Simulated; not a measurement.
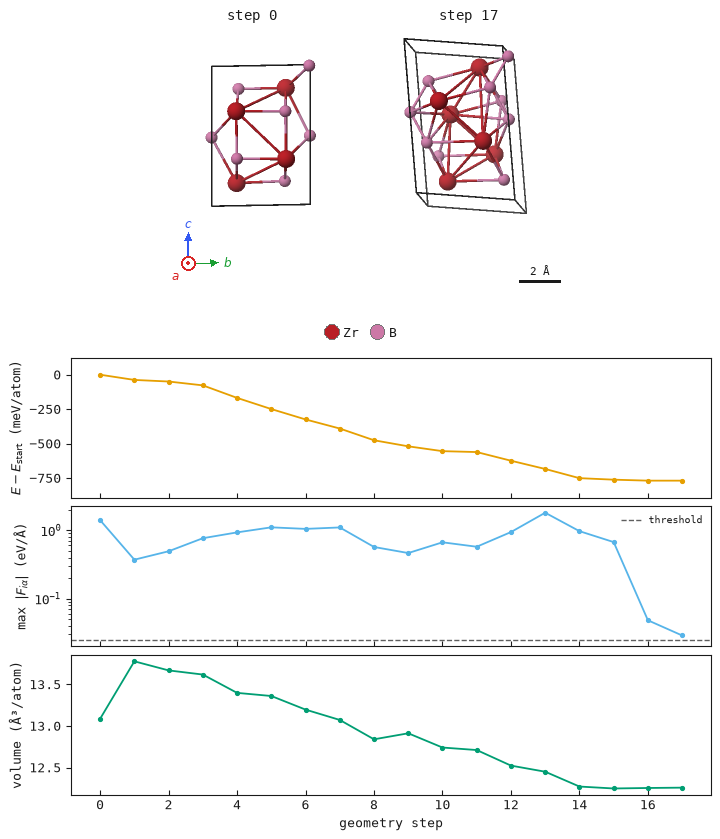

First and last geometry of a relaxation of a crystal of Zr$_{2}$B$_{3}$ (a generated structure, set up in P1) (coarse preliminary run), with the history of the run. Style: ball-and-stick. Shown: the cell of the calculation, along the a axis.

Level of theory: DFT PBE, scalar-relativistic, plane waves, PAW.

The input:
```yaml
crystal:
  lattice:
    - [-3.9707608631, -0.0029406096, 0.0682237409]
    - [0.0853506999, -0.0451436111, -4.8189375518]
    - [-0.0050932853, -6.841856171, -0.0625007696]
  atoms:
    - { symbol: Zr, position: [0.4934518336, 0.7508072764, 0.8369798712] }
    - { symbol: Zr, position: [1.0028671971, 0.7540780864, 0.3278572388] }
    - { symbol: Zr, position: [0.9991879888, 0.246572422, 0.6763802538] }
    - { symbol: Zr, position: [0.5216575539, 0.2511131147, 0.1623224448] }
    - { symbol: B, position: [0.5015605296, 0.2699622488, 0.8354800008] }
    - { symbol: B, position: [0.9954554959, 0.2543940505, 0.336007283] }
    - { symbol: B, position: [0.9955803526, 0.746497132, 0.6701142714] }
    - { symbol: B, position: [0.5014407261, 0.7410908316, 0.1705907545] }
    - { symbol: B, position: [-0.0125653011, 0.9892909976, 0.9926934872] }
    - { symbol: B, position: [0.5013636234, 0.99619384, 0.4915743943] }
basis:
  ecutwfc: 420
kpoints:
  mp_grid: { grid: [6, 4, 4] }
hamiltonian:
  xc: pbe
scf:
  occupations: { method: gaussian, width: 0.2 }
  lower_state_search: "off"
output:
  forces: true
  stress: true
  eigenvalues: true
relax:
  adjacent_minimum: "off"
  f_tol: 0.025
  max_steps: 60
  cell: { stress_tol: 0.25 }
```

Command:
```bash
dft run input.yaml --threads 1 --pin off --max-ram 2560MiB --backend cpu --events-out ev --progress --plain --runs-dir out
```

Did the run converge, and what did it change?

The run was cut off at its time limit before the relaxation converged, so the last structure is only a point on the way. The atom that moves furthest relative to the cell is B8 (0.97 Å roughly along [2 1 0]). By element the largest moves are B 0.97 Å, Zr 0.67 Å. The volume changes by −6.3 %, with a 3.971 → 3.681 Å (−7.3 %), b 4.820 → 4.905 Å (+1.8 %), c 6.842 → 7.646 Å (+11.8 %), α 88.9° → 100.0°, β 89.9° → 70.4°, γ 92.0° → 109.1°. Near-neighbour distances that change, for instance: Zr4–B8 4.665 → 2.626 Å, Zr2–B6 4.550 → 2.626 Å, Zr3–B6 4.587 → 2.760 Å, Zr1–B8 4.549 → 2.760 Å. New near contacts form, among them: B5–B9 (2.63 → 1.64 Å), B7–B10 (2.60 → 1.64 Å), Zr3–Zr4 (4.08 → 3.36 Å). Near contacts open, among them: Zr1–Zr3 (3.32 → 4.69 Å), Zr2–B9 (2.54 → 3.97 Å), Zr2–Zr4 (3.30 → 4.79 Å), Zr4–B10 (2.55 → 3.97 Å). Among the angles between lasting bonds that change: Zr1–B5–Zr3 87.9° → 138.0°, Zr2–B8–Zr4 88.7° → 138.7°, Zr2–B6–Zr4 90.6° → 138.7°. The space group (tolerance 0.01 Å) goes from P1 (No. 1) to P-1 (No. 2). Over 17 geometry steps the energy falls by 769 meV per atom. Largest force component: 1.4 eV/Å at the start, 0.029 eV/Å at the end. The pressure goes from 7.15 to −0.12 GPa. The run took 9.5 min on 1 thread of Intel(R) Xeon(R) Processor @ 2.70GHz (shared host), peak memory 0.53 GiB.
